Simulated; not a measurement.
# ScBr3 (model cell, started as ReO3 type): from the cell to its phonons, part 2 of 3

How does ScBr3 (model cell, started as ReO3 type) vibrate, and is this structure a minimum?

DFT PBE, scalar-relativistic, plane waves, PAW.

So far. Step 3 (Relaxing to small forces for the phonons): The forces vanish by symmetry and the pressure is 0.003 GPa, within the tolerances set. The cell now holds 37.28 Å³/atom. The relaxed cell has a = 5.303 Å (conventional setting).

The structure was built from a prototype and need not be the compound's stable phase.

### 4. Zone-centre response

The zone centre comes first: it holds the modes that light can see, as far as symmetry allows. The response to a homogeneous field gives the Born charges and the dielectric tensor, and its change with displacement the Raman tensors.

input.yaml

```yaml
crystal:
  lattice:
    - [5.3026677819, 0.0, 0.0]
    - [0.0, 5.3026677819, 0.0]
    - [0.0, 0.0, 5.3026677819]
  atoms:
    - { symbol: Sc, position: [0.0, 0.0, 0.0] }
    - { symbol: Br, position: [0.5, 0.0, 0.0] }
    - { symbol: Br, position: [0.0, 0.5, 0.0] }
    - { symbol: Br, position: [0.0, 0.0, 0.5] }
kpoints:
  mp_grid: { grid: [6, 6, 6] }
hamiltonian:
  xc: pbe
scf:
  occupations: { method: fixed }
output:
  eigenvalues: true
phonons:
  method: dfpt
  dielectric: true
  rigid_motions: translations
  raman: true
```

Started as:

```
$ dft run input.yaml --threads 4 --pin off --max-ram 7168MiB --backend cpu --events-out ev --progress --plain --runs-dir out
```

Numbers of over 12 decimals in the logs are rounded to 6 here.

The program printed:

```text
[...]
Crystal: 4 atoms, lattice volume = 149.102 Å³
Basis set: ecut = 420 eV, 2945 PW (Γ), exchange–correlation on 72×72×72 points (8 copies of the dense FFT grid, shifted against one another)
Bands: 20, of which v1, the nominal top of the filled ones, is band 16 counted from 1 (15 counted from 0)
Symmetry: 48 space group operations
k-points: 80 of 216 (irreducible under 2 space group operations, time reversal used)
[...]
SCF iter   1: F=—  HF=-10491.669177 eV  |F-HF|=—  |Δ(HF+E_count)|=         —  Δρ=1.44e-3  dr2=6.17e-3  ethr=1.77e-3  ⟨swp⟩=4.6  Hψ=7276  notcnv=0  defer=110
[...]
SCF iter   8: F=-10491.669212 eV  HF=-10491.669212 eV  |F-HF|=1.82e-11  |Δ(HF+E_count)|=  7.28e-12  Δρ=1.01e-7  dr2=1.89e-11  ethr=1.00e-12  ⟨swp⟩=8.9  Hψ=10335  notcnv=0
SCF 1 converged in 8 iterations: F = -10491.669212 eV  dr2 = 1.89e-11
[...]
DFPT response loops at Γ: preconditioner auto → none (the input reference at scf.mixing.eps_inf says where Resta's filter doesn't serve); β = 0.50; Broyden in place of MSR1
── the response to a field inside a basis, on 8×8×8 k-points: an SCF that follows is theirs, and a resumed run solves both again ──
Bands: 17, of which v1, the nominal top of the filled ones, is band 16 counted from 1 (15 counted from 0)
k-points: 20 of 512
[...]
Eigensolver: Dense (20 Hₖ)
SCF iter   1: F=—  HF=-10491.664270 eV  |F-HF|=—  |Δ(HF+E_count)|=         —  Δρ=4.64e-5  dr2=9.07e-7  ethr=1.00e-1
[...]
SCF iter   6: F=-10491.664274 eV  HF=-10491.664274 eV  |F-HF|=1.84e-10  |Δ(HF+E_count)|=  2.04e-10  Δρ=8.81e-8  dr2=2.99e-11  ethr=1.16e-12
SCF 1 converged in 6 iterations: F = -10491.664274 eV  dr2 = 2.99e-11
[...]
SCF converged after 8 iterations
Free energy (F): -10491.669212 eV
[...]
Internal energy: -10491.669212 eV  (E = F + TS)
E sigma→0 (E₀):  -10491.669212 eV
Fermi energy:    1.064712 eV
[...]
--- Band table (eV; the first three rows and the last of 80) ---
  k-point 0: bands = [... 12 lower, 0.2857, 0.5027, 0.5027, 0.5027, 2.9688, 2.9688, 2.9688, 3.6700]
  k-point 1: bands = [... 12 lower, 0.1586, 0.2466, 0.4438, 0.4438, 2.9733, 3.2333, 3.2333, 3.6706]
  k-point 2: bands = [... 12 lower, -0.2159, 0.1707, 0.4247, 0.4247, 2.9823, 3.6719, 3.7102, 3.7102]
  k-point 79: bands = [... 12 lower, -1.4233, 1.0647, 1.0647, 1.0647, 4.2879, 4.2879, 4.2879, 6.5159]
--- Phonons (Γ-DFPT): 3 representative perturbations + reference, on 80 of 216 k-points (Σ response iterations 9) ---
  k mesh reduced under 2 symmetry operations, with k and −k counted as one. Each operation leaves every solved perturbation unchanged. A smaller set is not considered because the run solves the response to a homogeneous field
  ASR residual: 9.656e-5 → 0.000e0 eV/Å²; symmetrization residual: 6.583e-6 eV/Å²
  ASR residual per site (eV/Å²): 8.71e-5 9.66e-5 9.66e-5 9.66e-5
  Γ frequencies (cm⁻¹): 0.00 0.00 0.00 44.54 44.54 44.54 45.22 45.22 45.22 148.70 148.70 148.70
  ε∞ (high-frequency dielectric tensor):
        4.340323     0.000000    -0.000000
        0.000000     4.340323     0.000000
       -0.000000     0.000000     4.340323
  ε⁰ (static dielectric tensor: ions relaxed, cell fixed):
       62.175922     0.000000     0.000000
        0.000000    62.175922     0.000000
        0.000000     0.000000    62.175922
  ε⁰ − ε∞ (ionic part):
       57.835599     0.000000     0.000000
        0.000000    57.835599     0.000000
        0.000000     0.000000    57.835599
  softest optical mode at Γ: 44.54 cm⁻¹; the repairs (sum rule, projections) moved no ω² at Γ by more than (1.00 cm⁻¹)²
  Born effective charges Z* (e; rows j = field, columns β = displacement):
    site 0:
         5.18033    0.00000    0.00000
        -0.00000    5.18033    0.00000
         0.00000   -0.00000    5.18033
    site 1:
        -4.19011   -0.00000    0.00000
        -0.00000   -0.49511    0.00000
         0.00000   -0.00000   -0.49511
    site 2:
        -0.49511    0.00000    0.00000
         0.00000   -4.19011    0.00000
        -0.00000   -0.00000   -0.49511
    site 3:
        -0.49511    0.00000   -0.00000
        -0.00000   -0.49511    0.00000
         0.00000    0.00000   -4.19011
  Z* charge neutrality: 3.709e-4 e pre-enforcement
  solved inside a basis spanned on kpoints, on 8×8×8 k-points: ε∞ is read to err by 1.1e-2, Z* by 1.7e-2 e (field_mesh: kpoints solves on kpoints); Z* is corrected for what the basis lacks
  Raman tensors (in the event stream and the table raman_tensors.tsv): an entry may err by 5.0e-3 Å², one of the second-order susceptibility by 5.4e-19 pm/V (basis, points and sum rule); their sum over the sites missed zero by 4.828e-20 Å² ahead of its enforcement
  optical modes at Γ without the LO–TO term, one row a degenerate level:
      ω (cm⁻¹)  modes    IR ((D/Å)²/amu)  static Raman (Å⁴/amu)  depolarisation
         44.54      3             0.0000                 0.0000               —
         45.22      3            21.5279                 0.0000               —
        148.70      3            35.4200                 0.0000               —
  optical modes at Γ + LO–TO along q̂ = [1.0000, 0.0000, 0.0000]:
      ω (cm⁻¹)  modes    IR ((D/Å)²/amu)  static Raman (Å⁴/amu)  depolarisation
         44.54      3             0.0000                 0.0000               —
         45.22      2            14.3519                 0.0000               —
         90.86      1             0.3719                 0.0000               —
        148.70      2            23.6133                 0.0000               —
        280.11      1            18.6107                 0.0000               —
  optical modes at Γ + LO–TO along q̂ = [0.0000, 1.0000, 0.0000]:
      ω (cm⁻¹)  modes    IR ((D/Å)²/amu)  static Raman (Å⁴/amu)  depolarisation
         44.54      3             0.0000                 0.0000               —
         45.22      2            14.3519                 0.0000               —
         90.86      1             0.3719                 0.0000               —
        148.70      2            23.6133                 0.0000               —
        280.11      1            18.6107                 0.0000               —
  optical modes at Γ + LO–TO along q̂ = [0.0000, 0.0000, 1.0000]:
      ω (cm⁻¹)  modes    IR ((D/Å)²/amu)  static Raman (Å⁴/amu)  depolarisation
         44.54      3             0.0000                 0.0000               —
         45.22      2            14.3519                 0.0000               —
         90.86      1             0.3719                 0.0000               —
        148.70      2            23.6133                 0.0000               —
        280.11      1            18.6107                 0.0000               —
```

Run time: 2 min. Hardware: 4 threads of Arm Neoverse V2, shared host; peak memory 1.4 GiB; 7.8 min of CPU time.

Reading the cycles: dr2 is the Hartree energy of the density residual (eV), the measure of convergence; HF is the Harris–Foulkes estimate of the energy, which meets the free energy F at convergence.

This step gave:

```yaml
sum_rule_residual_before_enforcement: 9.66e-5 eV/Å²
miss_of_the_charge_sum_rule: 3.71e-4 e
estimated_error_of_the_dielectric_tensor: 0.01142
estimated_error_of_the_born_charges: 0.01702 e
point_group: m-3m
highest_optical_mode_at_the_zone_centre_no_lo_to_term: 148.7 cm⁻¹
lowest_optical_zone_centre_mode: 44.54 cm⁻¹
mean_high_frequency_dielectric_constant: 4.340
largest_born_charge_third_of_the_trace: 5.180 e
mean_static_dielectric_constant: 62.18
top_of_the_zone_centre_spectrum_with_the_field: 280.1 cm⁻¹
```

Without the LO-TO term. Patterns of degenerate modes are one choice out of their space. The modes at Γ (shares of kinetic energy by element, %):

| mode | frequency (cm⁻¹) | symmetry | Sc % | Br % |
| --- | --- | --- | --- | --- |
| 1 | 0.0 | acoustic | 16 | 84 |
| 2 | 0.0 | acoustic | 16 | 84 |
| 3 | 0.0 | acoustic | 16 | 84 |
| 4 | 44.5 | T2u | 0 | 100 |
| 5 | 44.5 | T2u | 0 | 100 |
| 6 | 44.5 | T2u | 0 | 100 |
| 7 | 45.2 | T1u | 63 | 37 |
| 8 | 45.2 | T1u | 63 | 37 |
| 9 | 45.2 | T1u | 63 | 37 |
| 10 | 148.7 | T1u | 21 | 79 |
| 11 | 148.7 | T1u | 21 | 79 |
| 12 | 148.7 | T1u | 21 | 79 |

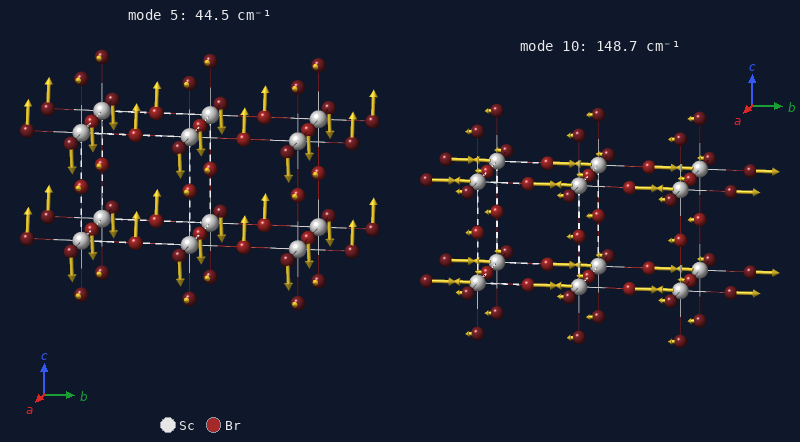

Displacement patterns of modes 5 and 10 at Γ; arrows are exaggerated. 1×2×1 cells are drawn. Some periodic images of atoms are drawn too.

Optical modes at the zone centre, without and with the macroscopic field of the longitudinal modes; each column is sorted by frequency, so a row need not hold one and the same mode. Modes with and without the field, by row:

| rank among optical modes | no field (cm⁻¹) | q along (1, 0, 0) (cm⁻¹) |
| --- | --- | --- |
| 1 | 44.5 | 44.5 |
| 2 | 44.5 | 44.5 |
| 3 | 44.5 | 44.5 |
| 4 | 45.2 | 45.2 |
| 5 | 45.2 | 45.2 |
| 6 | 45.2 | 90.9 |
| 7 | 148.7 | 148.7 |
| 8 | 148.7 | 148.7 |
| 9 | 148.7 | 280.1 |

Born charge (rows field, columns displacement) (e), principal values of the symmetric part by kind of site:

| atom | atoms with these values | low | middle | high | mean |
| --- | --- | --- | --- | --- | --- |
| Sc1 | 1 | 5.18 | 5.18 | 5.18 | 5.18 |
| Br2 | 3 | -4.19 | -0.50 | -0.50 | -1.73 |

In full for Sc1:

```
5.18 0.00 0.00
0.00 5.18 0.00
0.00 0.00 5.18
```

High-frequency dielectric tensor:

```
4.34 0.00 0.00
0.00 4.34 0.00
0.00 0.00 4.34
```

Static dielectric tensor (ions relaxed, fixed cell):

```
62.18  0.00  0.00
 0.00 62.18  0.00
 0.00  0.00 62.18
```

Transverse modes. Infrared lines, with heights relative to the strongest:

| position (cm⁻¹) | relative intensity |
| --- | --- |
| 44 | 0.0 |
| 45 | 61 |
| 149 | 100 |

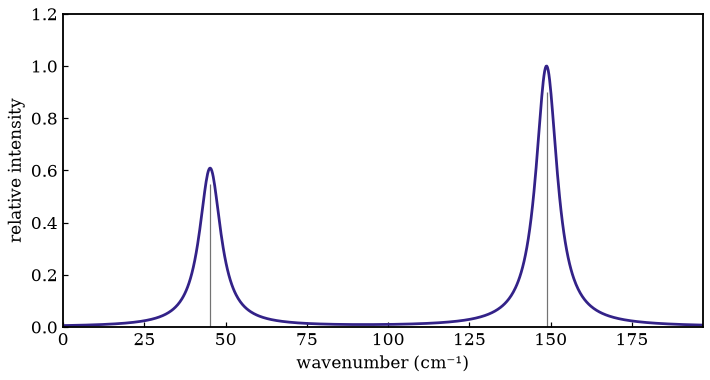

The infrared spectrum, broadened with Lorentzians of width 8 cm⁻¹; bars mark the lines.

Before it was imposed, the acoustic sum rule was missed by 9.7e-5 eV/Å² and the charge sum rule by 3.7e-4 e. Small misses are needed for a sound result but don't prove that mesh and cutoff are converged. The lowest optical mode is real, 44.5 cm⁻¹.

### 5. Phonons on a q mesh

Stability and thermal properties need the whole zone. Linear response on a 2×2×2 q mesh gives force constants as far as a supercell of that size would, and the tensors from the zone-centre run are typed in so that the long-range dipole term is interpolated apart.

input.yaml, the sections that differ from step 4:

```yaml
phonons:
  method: dfpt
  qmesh: [2, 2, 2]
  temperatures: { t_max: 1000, t_step: 50 }
  qpath:
    path:
      - [[0.0, 0.0, 0.0], [0.0, 0.5, 0.0], [0.5, 0.5, 0.0], [0.0, 0.0, 0.0], [0.5, 0.5, 0.5], [0.0, 0.5, 0.0]]
      - [[0.5, 0.5, 0.5], [0.5, 0.5, 0.0]]
    npoints: 10
  non_analytic_term:
    high_frequency_dielectric_tensor: [[4.3403, 0.0, 0.0], [0.0, 4.3403, 0.0], [0.0, 0.0, 4.3403]]
    born_effective_charges:
      - { species: Sc, tensor: [[5.1803, 0.0, 0.0], [0.0, 5.1803, 0.0], [0.0, 0.0, 5.1803]] }
      - { species: Br, tensor: [[-4.1901, 0.0, 0.0], [0.0, -0.4951, 0.0], [0.0, 0.0, -0.4951]] }
      - { species: Br, tensor: [[-0.4951, 0.0, 0.0], [0.0, -4.1901, 0.0], [0.0, 0.0, -0.4951]] }
      - { species: Br, tensor: [[-0.4951, 0.0, 0.0], [0.0, -0.4951, 0.0], [0.0, 0.0, -4.1901]] }
    source: "zone-centre run at this cell"
# crystal, kpoints, hamiltonian, scf, output: as in step 4
```

The program printed:

```text
[...]
Crystal: 4 atoms, lattice volume = 149.102 Å³
Basis set: ecut = 420 eV, 2945 PW (Γ), exchange–correlation on 72×72×72 points (8 copies of the dense FFT grid, shifted against one another)
Bands: 20, of which v1, the nominal top of the filled ones, is band 16 counted from 1 (15 counted from 0)
Symmetry: 48 space group operations
k-points: 20 of 216
[...]
SCF iter   1: F=—  HF=-10491.669148 eV  |F-HF|=—  |Δ(HF+E_count)|=         —  Δρ=1.44e-3  dr2=6.16e-3  ethr=1.77e-3  ⟨swp⟩=4.7  Hψ=1821  notcnv=0  defer=24
[...]
SCF iter   9: F=-10491.669212 eV  HF=-10491.669212 eV  |F-HF|=7.28e-12  |Δ(HF+E_count)|=  1.46e-11  Δρ=2.26e-8  dr2=1.01e-12  ethr=1.00e-12  ⟨swp⟩=8.0  Hψ=2283  notcnv=0
SCF 1 converged in 9 iterations: F = -10491.669212 eV  dr2 = 1.01e-12
[...]
NSCF: frozen V_eff on 20 k-points
[...]
DFPT response loops at q = (0, 0, 0) (fractional): preconditioner auto → none (the input reference at scf.mixing.eps_inf says where Resta's filter doesn't serve); β = 0.50; Broyden in place of MSR1
[...]
SCF converged after 9 iterations
Free energy (F): -10491.669212 eV
[...]
Internal energy: -10491.669212 eV  (E = F + TS)
E sigma→0 (E₀):  -10491.669212 eV
Fermi energy:    1.064710 eV
[...]
--- Band table (eV; the first three rows and the last of 20) ---
  k-point 0: bands = [... 12 lower, 0.2857, 0.5027, 0.5027, 0.5027, 2.9688, 2.9688, 2.9688, 3.6700]
  k-point 1: bands = [... 12 lower, 0.1586, 0.2466, 0.4438, 0.4438, 2.9733, 3.2333, 3.2333, 3.6706]
  k-point 2: bands = [... 12 lower, -0.2159, 0.1707, 0.4247, 0.4247, 2.9823, 3.6719, 3.7102, 3.7102]
  k-point 19: bands = [... 12 lower, -1.4233, 1.0647, 1.0647, 1.0647, 4.2879, 4.2879, 4.2879, 6.5159]
--- Phonons (Γ-DFPT): 3 representative perturbations + reference (Σ response iterations 9) ---
  ASR residual: 5.752e-5 → 0.000e0 eV/Å²; symmetrization residual: 6.879e-6 eV/Å²
  ASR residual per site (eV/Å²): 5.75e-5 4.06e-5 4.06e-5 4.06e-5
[...]
--- Phonons (arbitrary-q DFPT): 4 irreducible q on the 2×2×2 mesh ---
  q = [0.0000, 0.0000, 0.0000] (star 1, of the zone-centre solve; hermiticity 3.12e-6, symmetrization 5.19e-13): -0.00 -0.00 0.00 44.54 44.54 44.54 45.22 45.22 45.22 148.70 148.70 148.70
  q = [0.0000, 0.0000, -0.5000] (star 3, 7 solved perturbations in 400 linear systems a pass and spin channel, the states on 64 of 216 k-point pairs; hermiticity 1.13e-6, symmetrization 1.04e-7): 31.33 31.33 47.26 54.42 54.42 55.45 55.45 58.94 145.99 145.99 187.54 236.64
[...]
sum rule: each row above includes the acoustic sum rule's correction from the zone centre's row sums; it moved no ω² by more than (0.59 cm⁻¹)²
  mesh force constants: q→R imaginary residual 2.16e-40; ASR residual 5.752e-5 → 0.000e0 eV/Å²; symmetrization residual 8.882e-15 eV/Å²
  interpolated dispersion: 63 rows × 12 modes
  density of states and harmonic sums: on the 12×12×12 q-mesh, interpolated from the force constants of a 2×2×2 supercell (with the dipole–dipole term of supplied tensors)
  largest difference from the sums on the solved wave vectors: F 1.49e-1 eV, S 2.01e-4 and C_V 5.12e-5 eV/K
  zero-point energy: 0.076147 eV/cell   skipped modes (ω ≤ 0): 58, of them read as no rigid motion or as one in doubt: 55 (5.278e-1 modes/cell left out, lowest -33.23 cm⁻¹)   left out of the sums: 4.41e-2 of the cell's modes: C_V's classical limit lies that fraction below 3 k_B per atom; for a crystal, a wire or a layer, F and S can be off by more, and a phonons.interpolated_qmesh denser along its periods is the remedy for the sampling
```

Elapsed: 69 s, on 4 threads; peak memory 0.82 GiB.

This step gave:

```yaml
sum_rule_residual_before_enforcement: 5.75e-5 eV/Å²
lowest_frequency_on_the_path: -33.23 cm⁻¹
highest_frequency_on_the_path_or_at_a_solved_wavevector: 280.1 cm⁻¹
lowest_mode_on_the_q_mesh_acoustic_modes_at_gamma_apart: -33.23 cm⁻¹
```

Frequencies (cm⁻¹) solved at each irreducible wavevector; negative means imaginary. Frequencies by wavevector, by row:

| q in reciprocal lattice units | star | mode 1 | mode 2 | mode 3 | mode 4 | mode 10 | mode 11 | mode 12 |
| --- | --- | --- | --- | --- | --- | --- | --- | --- |
| 0 0 0 | 1 | 0 | 0 | 0 | 44.5 | 148.7 | 148.7 | 148.7 |
| 0 0 -0.5 | 3 | 31.3 | 31.3 | 47.3 | 54.4 | 146 | 187.5 | 236.6 |
| 0 -0.5 -0.5 | 3 | -33.2 | 53.5 | 53.5 | 55.3 | 200.5 | 239.7 | 239.7 |
| -0.5 -0.5 -0.5 | 1 | -33.2 | -33.2 | -33.2 | 81.8 | 244.8 | 244.8 | 244.8 |

Interpolated from a 2×2×2 q mesh, with the LO-TO term (at Γ the limit along the path; where Γ stands inside the path, tables give the limit on arrival). The phonon branches at the labelled points (cm⁻¹):

| point | branch 1 | branch 2 | branch 3 | branch 4 | branch 9 | branch 10 | branch 11 | branch 12 |
| --- | --- | --- | --- | --- | --- | --- | --- | --- |
| Γ | 0 | 0 | 0 | 44 | 91 | 149 | 149 | 280 |
| X | 31 | 31 | 47 | 54 | 146 | 146 | 188 | 237 |
| M | -33 | 54 | 54 | 55 | 143 | 200 | 240 | 240 |
| Γ | 0 | 0 | 0 | 44 | 91 | 149 | 149 | 280 |
| R | -33 | -33 | -33 | 82 | 211 | 245 | 245 | 245 |
| X | 31 | 31 | 47 | 54 | 146 | 146 | 188 | 237 |
| jump to R | -33 | -33 | -33 | 82 | 211 | 245 | 245 | 245 |
| M | -33 | 54 | 54 | 55 | 143 | 200 | 240 | 240 |

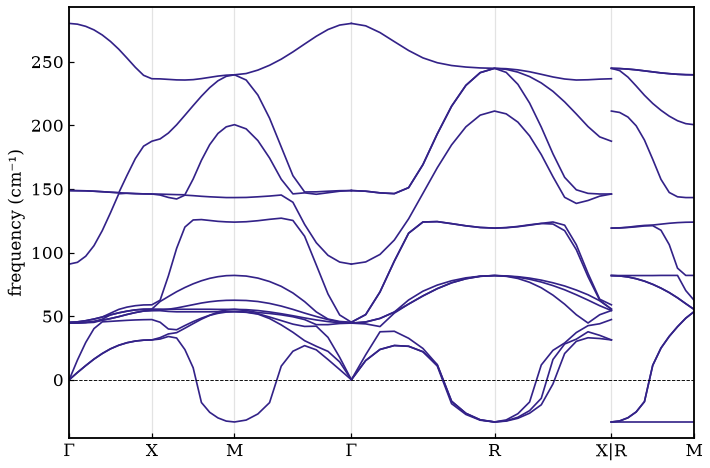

Phonon branches along the path.

(Part 2 of 3 ends here.)

[Logs are printed without paths, hosts, clocks, repeated set-up lines and the standing remarks that a program may print on its own settings, such as how far it seeks lower states.]

[Hosts, paths, dates, database ids (printed as entryN), source tags and the programs' standing remarks are cut or masked in the printed files.]
